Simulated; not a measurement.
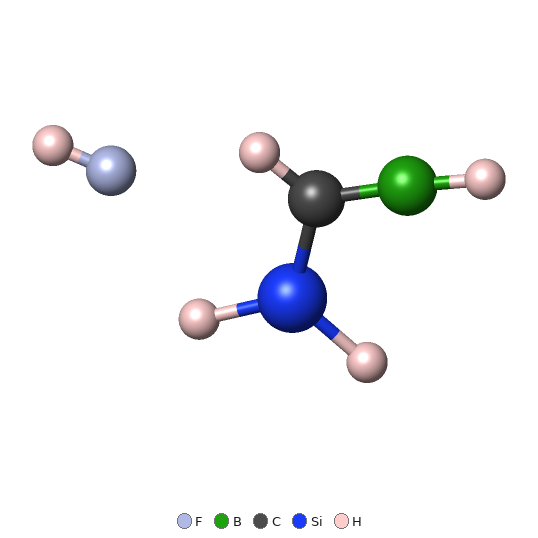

The species has charge +1 and is a spin singlet. The computed structure is the end point of a PBE0-D4/def2-TZVP optimisation. No frequency run is at hand to confirm it as a minimum. Method: RKS B3LYP-D4/def2-TZVPP.

Give the dispersion correction at this level.

−21.5 kJ/mol.

A run of the B3LYP-D4/def2-TZVPP calculation behind this (9 atoms in its input) took 3.1 s of wall time on 2 threads of Intel Xeon Platinum 8175M. The host was shared, so the time is rough. The program was a development build.
